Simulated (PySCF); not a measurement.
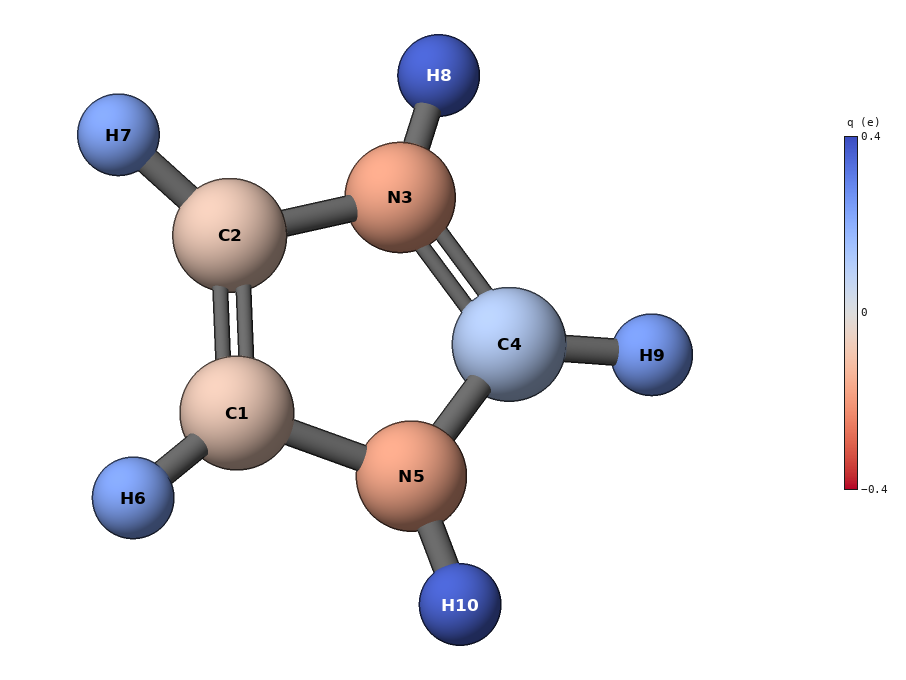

Atoms are coloured by their IAO charges. The species has charge +1 and is a spin singlet. Computed geometry: PBE0-D3(BJ)/def2-SVP optimisation. No frequency run is at hand to confirm it as a minimum. Properties computed with PBE0/pcSseg-1 in chloroform (IEF-PCM) (PySCF 2.14.0).

Give the IAO charges atom by atom.

```json
{"atom": "C1", "value (e)": "−0.07"}
{"atom": "C2", "value (e)": "−0.07"}
{"atom": "N3", "value (e)": "−0.17"}
{"atom": "C4", "value (e)": "0.10"}
{"atom": "N5", "value (e)": "−0.17"}
{"atom": "H6", "value (e)": "0.22"}
{"atom": "H7", "value (e)": "0.22"}
{"atom": "H8", "value (e)": "0.35"}
{"atom": "H9", "value (e)": "0.24"}
{"atom": "H10", "value (e)": "0.35"}
```

Run time: the PBE0/pcSseg-1 NMR shielding run behind this (10 atoms in its input) took 11 s on one thread (processor not recorded).
